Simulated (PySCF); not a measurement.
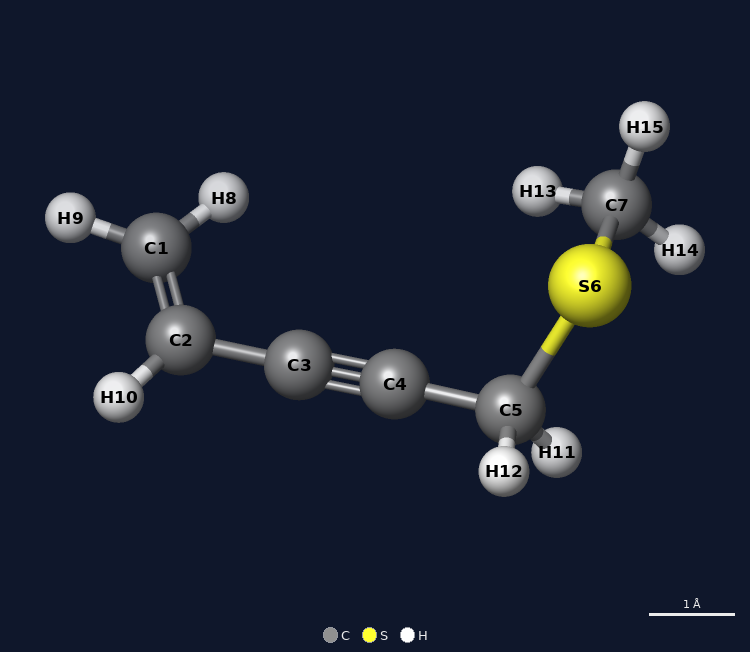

The view is orthographic, and the bar gives the scale. Geometry: a frame of a GFN2-xTB molecular-dynamics simulation, not a minimum.

Write Cartesian coordinates in Å in the frame of the picture: x to the right, y up, z towards the viewer, origin at the mean of the atomic positions.

```xyz
15
C6H8S
C   -2.94   0.65  -0.73
C   -2.65  -0.44  -0.08
C   -1.26  -0.73   0.03
C   -0.13  -0.96   0.26
C    1.24  -1.27   0.63
S    2.18   0.20   1.33
C    2.49   1.16  -0.17
H   -2.15   1.24  -1.14
H   -3.96   1.00  -0.79
H   -3.39  -1.12   0.40
H    1.79  -1.77  -0.19
H    1.16  -1.99   1.47
H    1.56   1.32  -0.64
H    3.24   0.63  -0.72
H    2.82   2.08   0.35
```

The PBE0/pcSseg-1 NMR shielding run behind this (15 atoms in its input) took 53 s of wall time on one thread (processor not recorded).
